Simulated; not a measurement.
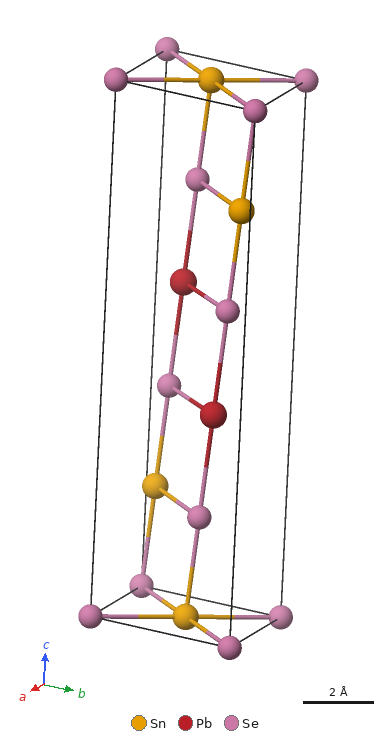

Ball-and-stick representation of a periodic structure, projected slightly off an axis. The lines enclose the cell (the run's own, in a reduced setting); boundary atoms appear with their images.

```xyz
10
Lattice="0.0000 -4.3330 0.0000 4.3330 0.0000 0.0000 -2.1665 2.1665 15.3222" Properties=species:S:1:pos:R:3 pbc="T T T"
Sn    2.1665   -2.1665   12.2961
Sn    0.0000    0.0000   15.3222
Sn    0.0000    0.0000    3.0261
Pb    2.1665   -2.1665    6.1159
Pb    0.0000    0.0000    9.2063
Se    0.0000    0.0000    0.0000
Se    2.1665   -2.1665    3.0128
Se    0.0000    0.0000    6.0662
Se    2.1665   -2.1665    9.2560
Se    0.0000    0.0000   12.3094
```

The numbers come from DFT PBE, scalar-relativistic, plane waves, PAW, using plane waves up to 420 eV, k-points about 0.17 Å⁻¹ apart, Gaussian smearing of 0.01 eV, no spin polarisation.

**What does a Bader analysis give?**

Sn +0.88 e; Pb +0.87 e; Se -0.87 e.

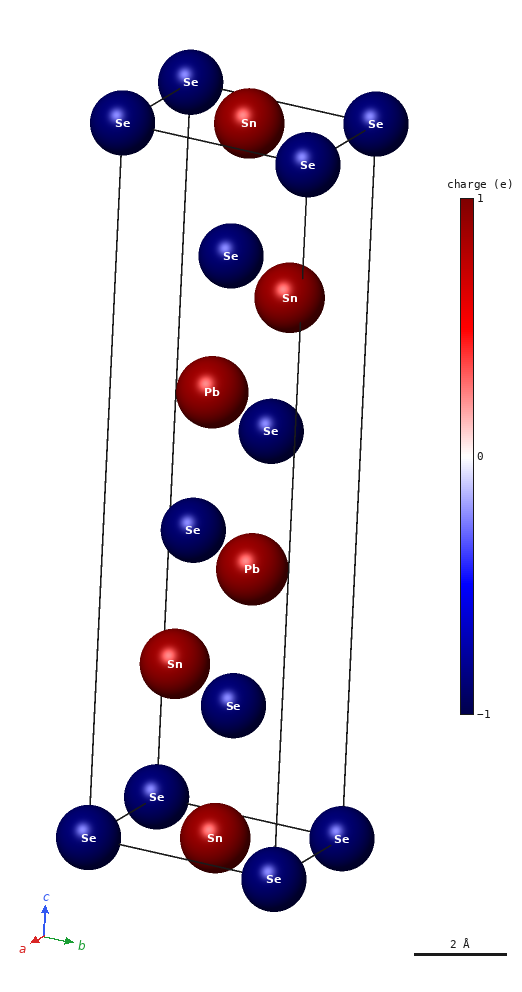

The atoms coloured by those charges.

The cell started as a structure type filled with these elements by a generator (whether the compound takes this form wasn't checked). Earlier steps of the study, as a rule a relaxation of our own, may have changed the cell and positions, so they can lie some per cent off the listed ones. It was run through an electronic-structure code as a DFT input.

Timing: the PBE single point behind this (10 atoms in its input) took 4.1 min of wall time on 4 threads of Intel Xeon Platinum 8259CL (Skylake/Cascade Lake), with a peak memory of 5 GiB. Command: `dft run input.yaml --threads 4 --pin off --max-ram 8192MiB --backend cpu --events-out ev --progress --plain --runs-dir out`. The host was shared with other jobs. The program was a development build.
